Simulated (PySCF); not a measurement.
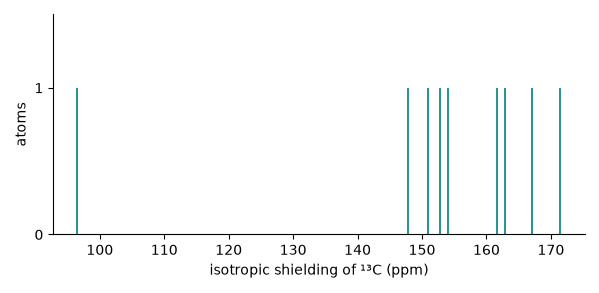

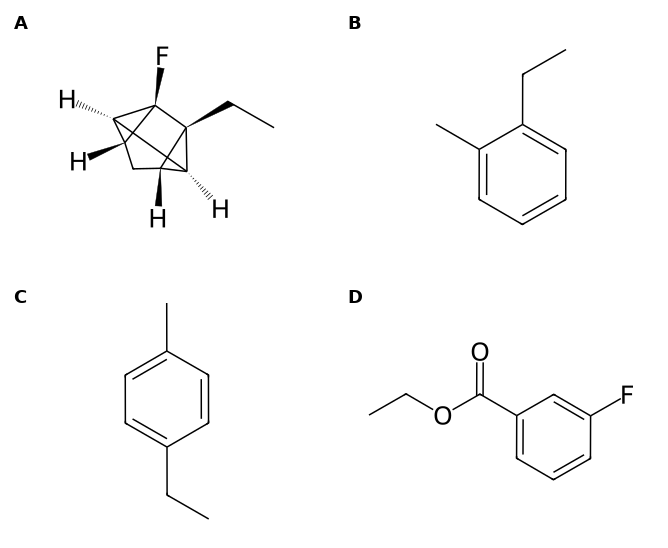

The sticks are computed shieldings of one of the molecules, for one fixed geometry (GFN2-xTB) with near-equal lines merged to their mean. Low shielding means a high chemical shift. Method: GIAO PBE0/pcSseg-1 NMR shielding, non-relativistic, gas phase (PySCF 2.14.0).

Match the spectrum to a structure.

A, `CC[C@@]12[C@@H]3[C@H]4[C@@H](C[C@@H]31)[C@]42F`. Its 9 C atoms give lines at 96.5, 147.8, 151.0, 152.7, 154.0, 161.7, 162.9, 167.1, 171.5 ppm.

Run times: 4 timed runs behind this (PBE0/pcSseg-1 NMR shielding; inputs of 21 atoms) took 37 to 64 s of wall time each, on one thread (processor not recorded).
